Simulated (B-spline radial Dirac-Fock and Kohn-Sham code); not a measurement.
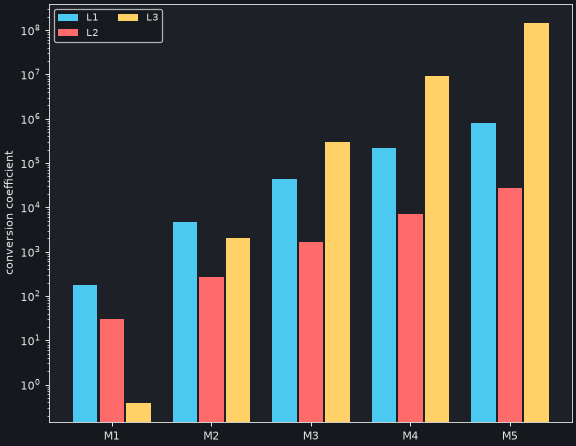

Fig. 1. Internal conversion coefficients by shell for magnetic multipoles at a transition energy of 50 keV (K and L shells). The figure is for roentgenium (Z = 111). Level of theory: a Dirac–Hartree–Slater potential of the neutral atom, no hole, surface-current nucleus; calculated with a B-spline radial code.

What can be read from it?

The shells shown sum to 204 (M1), 7070 (M2), 349000 (M3), 9.51 × 10⁶ (M4), 1.49 × 10⁸ (M5). The largest bar is L1 for M1, L1 for M2, L3 for M3, L3 for M4, L3 for M5. The K shell is closed at this energy.
